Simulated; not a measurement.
## Geometry relaxation of RbHg (part 1 of 2)

RbHg (4 atoms in the cell), computed with DFT PBE, scalar-relativistic, plane waves, PAW, no spin polarisation.

The structure was built on a prototype by a generator; it need not be a known phase. It belongs to a series of runs on one base structure; here: AuCd (B19) type (Pmma, No. 51). Figures and captions count atoms from 1; the log counts them from 0 in places.

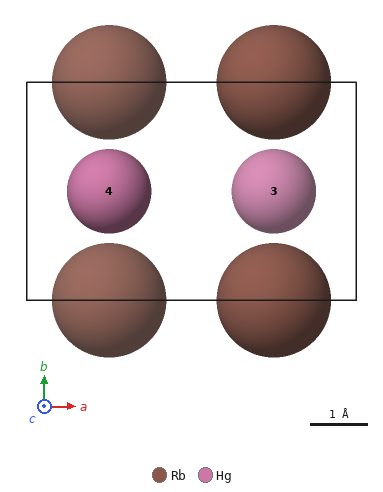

Figure 1. The input geometry (spheres-only view of the cell of the calculation, along the c axis; atoms are numbered from 1 in the order of the input).

### Summary

- outcome: converged
- space group (tolerance 0.01 Å): Pmma (51)
- electrons treated: 58
- free energy: −34162.4181 eV
- Fermi energy: 6.484 eV
- gap on the k-point mesh: none (metallic)
- pressure: 0.10 GPa
- final volume: 176.09 Å³
- largest force (length of the vector) at the end: 0.004 eV/Å
- final cell: a = 6.445 Å, b = 4.248 Å, c = 6.431 Å, α = 90.00°, β = 90.00°, γ = 90.00°
- hardware: 1 thread of Intel Xeon (Sapphire Rapids), 176 GiB of memory available, shared host
- wall time: 52 s
- peak memory: 0.5 GiB

### Remarks

Spin–orbit coupling is left out, which matters for Hg.

### Input
```yaml
crystal:
  lattice:
    - [5.812423455, 0.0, 0.0]
    - [0.0, 3.8464566982, 0.0]
    - [0.0, 0.0, 5.9345331914]
  atoms:
    - { symbol: Rb, position: [0.75, 0.0, 0.687] }
    - { symbol: Rb, position: [0.25, 0.0, 0.313] }
    - { symbol: Hg, position: [0.75, 0.5, 0.188] }
    - { symbol: Hg, position: [0.25, 0.5, 0.812] }
basis:
  ecutwfc: 420
kpoints:
  mp_grid: { grid: [4, 4, 4] }
hamiltonian:
  xc: pbe
scf:
  occupations: { method: gaussian, width: 0.1 }
  lower_state_search: "off"
output:
  forces: true
  stress: true
  eigenvalues: true
relax:
  adjacent_minimum: "off"
  f_tol: 0.04
  max_steps: 70
  cell: { stress_tol: 0.4 }
```

Launched with:
```bash
dft run input.yaml --threads 1 --pin off --max-ram 2560MiB --backend cpu --events-out ev --progress --plain --runs-dir out
```

### Output
```
Engine: dft, x86_64-unknown-linux-gnu
Pseudopotentials: kind: paw
Pseudopotential: Rb, paw, valence charge 9, recommended cutoff 420 eV (normal), Rb.paw
Pseudopotential: Hg, paw, valence charge 20, recommended cutoff 420 eV (normal), Hg.paw
Functional definition: PBE
  parameter kappa = 0.804
  parameter beta = 0.06672455060314922
  exchange = pbe_x(kappa = kappa, mu = beta*pi^2/3)
  correlation = pbe_c(beta = beta)
Crystal: 4 atoms, lattice volume = 132.680 Å³
Basis set: ecut = 420 eV, 2605 PW (Γ), exchange–correlation on 80×54×80 points (8 copies of the dense FFT grid, shifted against one another)
Bands: 35, of which v1, the nominal top of the filled ones, is band 29 counted from 1 (28 counted from 0)
Symmetry: 8 space group operations
Space group: Pmma (ITA 51), of the structure as read, at distance tolerance 5.1e-5 Å
k-points: 27 of 64
Non-local potential: Rb, projectors of the file, l = 0: 3, l = 1: 2, l = 2: 2
Non-local potential: Hg, projectors of the file, l = 0: 3, l = 1: 2, l = 2: 2, l = 3: 1
PAW form: soft (Blöchl's): semilocal exchange-correlation on the pseudo side does not see the compensation charge
PAW one-centre angular grid: Rb, 110 points (default); XC on 64 Gauss nodes
PAW one-centre angular grid: Hg, 590 points (default); XC on 64 Gauss nodes
Initial density: superposition of atomic densities (neutral atoms: chi_scale 0, normalization atom), corrected by the library's trained network
Initial wavefunctions: pseudopotential atomic-orbital guess
Functional: x = pbe(κ = 0.804, μ = 0.2195149727645171), c = pbe(β = 0.06672455060314922)
SCF iter   1: F=—  HF=-34161.928364 eV  |F-HF|=—  |Δ(HF+E_count)|=         —  Δρ=1.46e-3  dr2=5.42e-3  ethr=1.77e-3  ⟨swp⟩=7.1  Hψ=3848  notcnv=0
preconditioner: auto → Kerker (q_TF=auto, 2.377 Å⁻¹)  [metal: Δε(μ)=0.068 eV  Ē_g=10.582 eV  σ=0.100 eV  W_gap=0.37  n_scr=30 (ndim 8)  ℏωp=19.9 eV  f_vac=0.000  D(μ)=3.07/eV (n_scr^D=18)]
SCF iter   2: F=—  HF=-34161.930043 eV  |F-HF|=—  |Δ(HF+E_count)|=   1.68e-3  Δρ=9.40e-4  dr2=2.54e-3  ethr=9.35e-6  ⟨swp⟩=2.9  Hψ=1898  notcnv=0  defer=1
SCF iter   3: F=—  HF=-34161.929781 eV  |F-HF|=—  |Δ(HF+E_count)|=   2.63e-4  Δρ=2.68e-4  dr2=1.57e-4  ethr=4.37e-6  ⟨swp⟩=2.0  Hψ=1279  notcnv=0  defer=1
SCF iter   4: F=—  HF=-34161.929768 eV  |F-HF|=—  |Δ(HF+E_count)|=   1.21e-5  Δρ=1.01e-4  dr2=3.51e-5  ethr=2.71e-7  ⟨swp⟩=2.2  Hψ=1588  notcnv=0  defer=1
SCF iter   5: F=—  HF=-34161.929778 eV  |F-HF|=—  |Δ(HF+E_count)|=   9.23e-6  Δρ=3.24e-5  dr2=2.72e-6  ethr=6.05e-8  ⟨swp⟩=2.5  Hψ=1394  notcnv=0  defer=1
SCF iter   6: F=—  HF=-34161.929778 eV  |F-HF|=—  |Δ(HF+E_count)|=   1.58e-7  Δρ=1.36e-5  dr2=4.45e-7  ethr=4.70e-9  ⟨swp⟩=2.0  Hψ=1310  notcnv=0  defer=1
SCF iter   7: F=-34161.929778 eV  HF=-34161.929778 eV  |F-HF|=5.35e-9  |Δ(HF+E_count)|=   2.14e-8  Δρ=4.39e-6  dr2=5.04e-8  ethr=1.72e-10  ⟨swp⟩=9.1  Hψ=4152  notcnv=0
SCF 1 converged in 7 iterations: F = -34161.929778 eV  dr2 = 5.04e-8
  greatest PAW one-centre occupation: 1.000 electrons in one spin orbital (limit 2), on the Hg atom at site 3 (counted from 0), in its partial waves of l = 0
relax step   1: F+E_penalty+E_count = -34161.92977789 eV  Δ(F+E_penalty+E_count) = +0.000e0 eV  max|allowed force component| = 2.824e-1 eV/Å  Δτ_max = 0.0000 Å  P = +4.110 GPa  Ω = 132.680 Å³  (7 SCF iters, dr2 threshold 1.00e-7 eV, accepted)
Crystal: 4 atoms, lattice volume = 148.236 Å³
Basis set: ecut = 420 eV, 2893 PW (Γ), exchange–correlation on 80×54×80 points (8 copies of the dense FFT grid, shifted against one another)
Initial density: handed on by an earlier stage of this run
Initial wavefunctions: those handed on with the density
iter 1 solved again at ethr=1.71e-4 eV; its pass at ethr=3.10e-3 eV (dr2=9.93e-2 eV) is discarded
SCF iter   1: F=—  HF=-34162.276011 eV  |F-HF|=—  |Δ(HF+E_count)|=         —  Δρ=5.03e-3  dr2=1.07e-1  ethr=1.71e-4  ⟨swp⟩=1.1  Hψ=4633  notcnv=0
preconditioner: auto → Kerker (q_TF=auto, 2.333 Å⁻¹)  [metal: Δε(μ)=0.015 eV  Ē_g=10.509 eV  σ=0.100 eV  W_gap=0.08  n_scr=38 (ndim 8)  ℏωp=18.8 eV  f_vac=0.000  D(μ)=2.02/eV (n_scr^D=8)]
SCF iter   2: F=—  HF=-34162.254633 eV  |F-HF|=—  |Δ(HF+E_count)|=   2.14e-2  Δρ=2.98e-3  dr2=4.90e-2  ethr=1.71e-4  ⟨swp⟩=1.0  Hψ=946  notcnv=0
SCF iter   3: F=—  HF=-34162.240277 eV  |F-HF|=—  |Δ(HF+E_count)|=   1.44e-2  Δρ=1.15e-3  dr2=6.06e-3  ethr=8.44e-5  ⟨swp⟩=2.1  Hψ=1328  notcnv=0
SCF iter   4: F=—  HF=-34162.238827 eV  |F-HF|=—  |Δ(HF+E_count)|=   1.45e-3  Δρ=5.67e-4  dr2=1.13e-3  ethr=1.05e-5  ⟨swp⟩=2.6  Hψ=1884  notcnv=0  defer=3
SCF iter   5: F=—  HF=-34162.238633 eV  |F-HF|=—  |Δ(HF+E_count)|=   1.94e-4  Δρ=2.83e-4  dr2=1.72e-4  ethr=1.95e-6  ⟨swp⟩=2.0  Hψ=1281  notcnv=0  defer=3
SCF iter   6: F=—  HF=-34162.238610 eV  |F-HF|=—  |Δ(HF+E_count)|=   2.32e-5  Δρ=5.17e-5  dr2=8.73e-6  ethr=2.97e-7  ⟨swp⟩=2.0  Hψ=1297  notcnv=0  defer=3
SCF iter   7: F=—  HF=-34162.238614 eV  |F-HF|=—  |Δ(HF+E_count)|=   4.10e-6  Δρ=2.53e-5  dr2=1.54e-6  ethr=1.50e-8  ⟨swp⟩=2.0  Hψ=1441  notcnv=0  defer=3
SCF iter   8: F=-34162.238614 eV  HF=-34162.238614 eV  |F-HF|=1.37e-7  |Δ(HF+E_count)|=   1.09e-7  Δρ=1.24e-5  dr2=2.91e-7  ethr=6.90e-10  ⟨swp⟩=9.9  Hψ=4431  notcnv=0
SCF 2 converged in 8 iterations: F = -34162.238614 eV  dr2 = 2.91e-7
relax step   2: F+E_penalty+E_count = -34162.23861391 eV  Δ(F+E_penalty+E_count) = -3.088e-1 eV  max|allowed force component| = 1.126e-1 eV/Å  Δτ_max = 0.0500 Å  P = +1.896 GPa  Ω = 148.236 Å³  energy of the carried Pulay correction = -1.921e-3 eV  (8 SCF iters, dr2 threshold 4.00e-7 eV, accepted)
Crystal: 4 atoms, lattice volume = 165.144 Å³
Basis set: ecut = 420 eV, 3245 PW (Γ), exchange–correlation on 80×54×80 points (8 copies of the dense FFT grid, shifted against one another)
iter 1 solved again at ethr=2.61e-4 eV; its pass at ethr=3.10e-3 eV (dr2=1.51e-1 eV) is discarded
SCF iter   1: F=—  HF=-34162.417242 eV  |F-HF|=—  |Δ(HF+E_count)|=         —  Δρ=5.19e-3  dr2=1.60e-1  ethr=2.61e-4  ⟨swp⟩=1.0  Hψ=4598  notcnv=0
preconditioner: auto → Kerker (q_TF=auto, 2.292 Å⁻¹)  [metal: Δε(μ)=0.028 eV  Ē_g=10.343 eV  σ=0.100 eV  W_gap=0.15  n_scr=38 (ndim 8)  ℏωp=17.8 eV  f_vac=0.000  D(μ)=2.06/eV (n_scr^D=8)]
SCF iter   2: F=—  HF=-34162.388504 eV  |F-HF|=—  |Δ(HF+E_count)|=   2.87e-2  Δρ=2.99e-3  dr2=6.82e-2  ethr=2.61e-4  ⟨swp⟩=1.1  Hψ=947  notcnv=0
SCF iter   3: F=—  HF=-34162.370589 eV  |F-HF|=—  |Δ(HF+E_count)|=   1.79e-2  Δρ=1.11e-3  dr2=5.51e-3  ethr=1.18e-4  ⟨swp⟩=2.1  Hψ=1325  notcnv=0
SCF iter   4: F=—  HF=-34162.369232 eV  |F-HF|=—  |Δ(HF+E_count)|=   1.36e-3  Δρ=5.09e-4  dr2=1.51e-3  ethr=9.49e-6  ⟨swp⟩=2.5  Hψ=1906  notcnv=0  defer=1
SCF iter   5: F=—  HF=-34162.368904 eV  |F-HF|=—  |Δ(HF+E_count)|=   3.28e-4  Δρ=2.58e-4  dr2=1.60e-4  ethr=2.61e-6  ⟨swp⟩=2.0  Hψ=1282  notcnv=0  defer=1
SCF iter   6: F=—  HF=-34162.368892 eV  |F-HF|=—  |Δ(HF+E_count)|=   1.20e-5  Δρ=6.65e-5  dr2=1.17e-5  ethr=2.76e-7  ⟨swp⟩=2.2  Hψ=1427  notcnv=0  defer=1
SCF iter   7: F=—  HF=-34162.368900 eV  |F-HF|=—  |Δ(HF+E_count)|=   7.60e-6  Δρ=2.85e-5  dr2=2.42e-6  ethr=2.01e-8  ⟨swp⟩=2.0  Hψ=1612  notcnv=0  defer=1
SCF iter   8: F=—  HF=-34162.368900 eV  |F-HF|=—  |Δ(HF+E_count)|=   4.84e-7  Δρ=1.25e-5  dr2=4.67e-7  ethr=4.18e-9  ⟨swp⟩=2.3  Hψ=1489  notcnv=0  defer=1
SCF iter   9: F=-34162.368900 eV  HF=-34162.368900 eV  |F-HF|=8.00e-10  |Δ(HF+E_count)|=   9.47e-9  Δρ=2.58e-6  dr2=3.08e-8  ethr=6.90e-10  ⟨swp⟩=8.5  Hψ=3522  notcnv=0
SCF 3 converged in 9 iterations: F = -34162.368900 eV  dr2 = 3.08e-8
relax step   3: F+E_penalty+E_count = -34162.36890009 eV  Δ(F+E_penalty+E_count) = -1.303e-1 eV  max|allowed force component| = 8.947e-2 eV/Å  Δτ_max = 0.0521 Å  P = +0.521 GPa  Ω = 165.144 Å³  energy of the carried Pulay correction = -3.784e-3 eV  (9 SCF iters, dr2 threshold 4.00e-7 eV, accepted)
Crystal: 4 atoms, lattice volume = 173.785 Å³
Basis set: ecut = 420 eV, 3351 PW (Γ), exchange–correlation on 80×54×80 points (8 copies of the dense FFT grid, shifted against one another)
iter 1 solved again at ethr=2.45e-4 eV; its pass at ethr=3.10e-3 eV (dr2=1.42e-1 eV) is discarded
SCF iter   1: F=—  HF=-34162.432696 eV  |F-HF|=—  |Δ(HF+E_count)|=         —  Δρ=4.80e-3  dr2=1.46e-1  ethr=2.45e-4  ⟨swp⟩=1.1  Hψ=4629  notcnv=0
preconditioner: auto → Kerker (q_TF=auto, 2.272 Å⁻¹)  [metal: Δε(μ)=0.054 eV  Ē_g=10.220 eV  σ=0.100 eV  W_gap=0.30  n_scr=38 (ndim 8)  ℏωp=17.4 eV  f_vac=0.002  D(μ)=2.28/eV (n_scr^D=10)]
SCF iter   2: F=—  HF=-34162.408397 eV  |F-HF|=—  |Δ(HF+E_count)|=   2.43e-2  Δρ=2.66e-3  dr2=5.86e-2  ethr=2.45e-4  ⟨swp⟩=1.1  Hψ=948  notcnv=0
SCF iter   3: F=—  HF=-34162.395161 eV  |F-HF|=—  |Δ(HF+E_count)|=   1.32e-2  Δρ=8.97e-4  dr2=3.33e-3  ethr=1.01e-4  ⟨swp⟩=2.4  Hψ=1440  notcnv=0
SCF iter   4: F=—  HF=-34162.394438 eV  |F-HF|=—  |Δ(HF+E_count)|=   7.22e-4  Δρ=4.63e-4  dr2=1.66e-3  ethr=5.74e-6  ⟨swp⟩=2.0  Hψ=1642  notcnv=0
SCF iter   5: F=—  HF=-34162.394079 eV  |F-HF|=—  |Δ(HF+E_count)|=   3.59e-4  Δρ=2.22e-4  dr2=1.27e-4  ethr=2.87e-6  ⟨swp⟩=2.4  Hψ=1457  notcnv=0
SCF iter   6: F=—  HF=-34162.394039 eV  |F-HF|=—  |Δ(HF+E_count)|=   4.03e-5  Δρ=6.54e-5  dr2=8.49e-6  ethr=2.19e-7  ⟨swp⟩=2.0  Hψ=1671  notcnv=0
SCF iter   7: F=—  HF=-34162.394045 eV  |F-HF|=—  |Δ(HF+E_count)|=   5.65e-6  Δρ=1.87e-5  dr2=1.13e-6  ethr=1.46e-8  ⟨swp⟩=2.5  Hψ=1578  notcnv=0
SCF iter   8: F=-34162.394046 eV  HF=-34162.394046 eV  |F-HF|=3.47e-8  |Δ(HF+E_count)|=   1.09e-6  Δρ=7.36e-6  dr2=1.97e-7  ethr=6.90e-10  ⟨swp⟩=7.0  Hψ=4008  notcnv=0
SCF 4 converged in 8 iterations: F = -34162.394046 eV  dr2 = 1.97e-7
relax step   4: F+E_penalty+E_count = -34162.39404564 eV  Δ(F+E_penalty+E_count) = -2.515e-2 eV  max|allowed force component| = 3.355e-2 eV/Å  Δτ_max = 0.0878 Å  P = +0.070 GPa  Ω = 173.785 Å³  energy of the carried Pulay correction = -4.657e-3 eV  (8 SCF iters, dr2 threshold 4.00e-7 eV, accepted)
Crystal: 4 atoms, lattice volume = 176.243 Å³
Basis set: ecut = 420 eV, 3439 PW (Γ), exchange–correlation on 80×54×80 points (8 copies of the dense FFT grid, shifted against one another)
iter 1 solved again at ethr=9.15e-5 eV; its pass at ethr=3.10e-3 eV (dr2=5.30e-2 eV) is discarded
SCF iter   1: F=—  HF=-34162.411971 eV  |F-HF|=—  |Δ(HF+E_count)|=         —  Δρ=3.37e-3  dr2=5.64e-2  ethr=9.15e-5  ⟨swp⟩=1.0  Hψ=4444  notcnv=0
preconditioner: auto → Kerker (q_TF=auto, 2.267 Å⁻¹)  [metal: Δε(μ)=0.091 eV  Ē_g=10.158 eV  σ=0.100 eV  W_gap=0.47  n_scr=38 (ndim 8)  ℏωp=17.2 eV  f_vac=0.001  D(μ)=2.40/eV (n_scr^D=10)]
SCF iter   2: F=—  HF=-34162.401578 eV  |F-HF|=—  |Δ(HF+E_count)|=   1.04e-2  Δρ=1.68e-3  dr2=1.76e-2  ethr=9.15e-5  ⟨swp⟩=1.2  Hψ=951  notcnv=0
SCF iter   3: F=—  HF=-34162.397621 eV  |F-HF|=—  |Δ(HF+E_count)|=   3.96e-3  Δρ=3.33e-4  dr2=7.40e-4  ethr=3.03e-5  ⟨swp⟩=2.0  Hψ=1296  notcnv=0
SCF iter   4: F=—  HF=-34162.397441 eV  |F-HF|=—  |Δ(HF+E_count)|=   1.79e-4  Δρ=1.27e-4  dr2=2.24e-4  ethr=1.28e-6  ⟨swp⟩=1.8  Hψ=996  notcnv=0
SCF iter   5: F=—  HF=-34162.397395 eV  |F-HF|=—  |Δ(HF+E_count)|=   4.69e-5  Δρ=5.87e-5  dr2=8.86e-6  ethr=3.86e-7  ⟨swp⟩=2.2  Hψ=1440  notcnv=0
SCF iter   6: F=—  HF=-34162.397498 eV  |F-HF|=—  |Δ(HF+E_count)|=   1.03e-4  Δρ=2.56e-5  dr2=1.31e-6  ethr=1.53e-8  ⟨swp⟩=2.0  Hψ=1469  notcnv=0
SCF iter   7: F=—  HF=-34162.397492 eV  |F-HF|=—  |Δ(HF+E_count)|=   5.59e-6  Δρ=7.85e-6  dr2=1.85e-7  ethr=2.25e-9  ⟨swp⟩=2.0  Hψ=1678  notcnv=0
SCF iter   8: F=—  HF=-34162.397492 eV  |F-HF|=—  |Δ(HF+E_count)|=   2.10e-7  Δρ=2.60e-6  dr2=2.05e-8  ethr=3.19e-10  ⟨swp⟩=2.0  Hψ=1477  notcnv=0
SCF iter   9: F=-34162.397492 eV  HF=-34162.397492 eV  |F-HF|=7.79e-10  |Δ(HF+E_count)|=   1.94e-8  Δρ=7.40e-7  dr2=1.75e-9  ethr=4.41e-12  ⟨swp⟩=6.0  Hψ=3598  notcnv=0
SCF 5 converged in 9 iterations: F = -34162.397492 eV  dr2 = 1.75e-9
relax step   5: F+E_penalty+E_count = -34162.39749215 eV  Δ(F+E_penalty+E_count) = -3.447e-3 eV  max|allowed force component| = 2.056e-2 eV/Å  Δτ_max = 0.0520 Å  P = -0.055 GPa  Ω = 176.243 Å³  energy of the carried Pulay correction = -4.897e-3 eV  (9 SCF iters, accepted)
Crystal: 4 atoms, lattice volume = 175.931 Å³
Basis set: ecut = 420 eV, 3399 PW (Γ), exchange–correlation on 80×54×80 points (8 copies of the dense FFT grid, shifted against one another)
iter 1 solved again at ethr=2.65e-4 eV; its pass at ethr=3.10e-3 eV (dr2=1.54e-1 eV) is discarded
SCF iter   1: F=—  HF=-34162.440453 eV  |F-HF|=—  |Δ(HF+E_count)|=         —  Δρ=5.56e-3  dr2=1.53e-1  ethr=2.65e-4  ⟨swp⟩=1.0  Hψ=4645  notcnv=0
preconditioner: auto → Kerker (q_TF=auto, 2.268 Å⁻¹)  [metal: Δε(μ)=0.077 eV  Ē_g=10.134 eV  σ=0.100 eV  W_gap=0.39  n_scr=38 (ndim 8)  ℏωp=17.3 eV  f_vac=0.003  D(μ)=2.62/eV (n_scr^D=10)]
SCF iter   2: F=—  HF=-34162.412513 eV  |F-HF|=—  |Δ(HF+E_count)|=   2.79e-2  Δρ=2.69e-3  dr2=4.43e-2  ethr=2.63e-4  ⟨swp⟩=1.3  Hψ=952  notcnv=0
SCF iter   3: F=—  HF=-34162.401893 eV  |F-HF|=—  |Δ(HF+E_count)|=   1.06e-2  Δρ=4.75e-4  dr2=2.31e-3  ethr=7.64e-5  ⟨swp⟩=2.0  Hψ=1290  notcnv=0
SCF iter   4: F=—  HF=-34162.401302 eV  |F-HF|=—  |Δ(HF+E_count)|=   5.91e-4  Δρ=2.15e-4  dr2=4.98e-4  ethr=3.99e-6  ⟨swp⟩=1.7  Hψ=977  notcnv=0
SCF iter   5: F=—  HF=-34162.401188 eV  |F-HF|=—  |Δ(HF+E_count)|=   1.14e-4  Δρ=1.03e-4  dr2=2.48e-5  ethr=8.59e-7  ⟨swp⟩=2.0  Hψ=1418  notcnv=0
SCF iter   6: F=—  HF=-34162.401148 eV  |F-HF|=—  |Δ(HF+E_count)|=   4.02e-5  Δρ=4.27e-5  dr2=4.67e-6  ethr=4.28e-8  ⟨swp⟩=2.0  Hψ=1665  notcnv=0
SCF iter   7: F=—  HF=-34162.401150 eV  |F-HF|=—  |Δ(HF+E_count)|=   2.06e-6  Δρ=1.29e-5  dr2=4.99e-7  ethr=8.06e-9  ⟨swp⟩=2.1  Hψ=1467  notcnv=0
SCF iter   8: F=—  HF=-34162.401150 eV  |F-HF|=—  |Δ(HF+E_count)|=   4.56e-7  Δρ=4.80e-6  dr2=6.10e-8  ethr=8.60e-10  ⟨swp⟩=2.0  Hψ=1473  notcnv=0
SCF iter   9: F=—  HF=-34162.401150 eV  |F-HF|=—  |Δ(HF+E_count)|=   3.42e-8  Δρ=1.75e-6  dr2=9.49e-9  ethr=1.05e-10  ⟨swp⟩=2.0  Hψ=1463  notcnv=0
SCF iter  10: F=-34162.401150 eV  HF=-34162.401150 eV  |F-HF|=7.20e-10  |Δ(HF+E_count)|=   7.84e-9  Δρ=5.14e-7  dr2=7.65e-10  ethr=4.41e-12  ⟨swp⟩=5.5  Hψ=3412  notcnv=0
the search or the solves at the SCF's close seem to have found levels that the self-consistency loop had missed (the run counts 1). By its estimate they hold under 1e-12 electrons; where the run keeps them, the occupations were computed again with them
SCF 6 converged in 10 iterations: F = -34162.401150 eV  dr2 = 7.65e-10
relax step   6: F+E_penalty+E_count = -34162.40115012 eV  Δ(F+E_penalty+E_count) = -3.658e-3 eV  max|allowed force component| = 3.069e-2 eV/Å  Δτ_max = 0.0840 Å  P = -0.014 GPa  Ω = 175.931 Å³  energy of the carried Pulay correction = -4.867e-3 eV  (10 SCF iters, accepted)
Crystal: 4 atoms, lattice volume = 176.090 Å³
Basis set: ecut = 420 eV, 3411 PW (Γ), exchange–correlation on 80×54×80 points (8 copies of the dense FFT grid, shifted against one another)
iter 1 solved again at ethr=9.35e-4 eV; its pass at ethr=3.10e-3 eV (dr2=5.43e-1 eV) is discarded
```
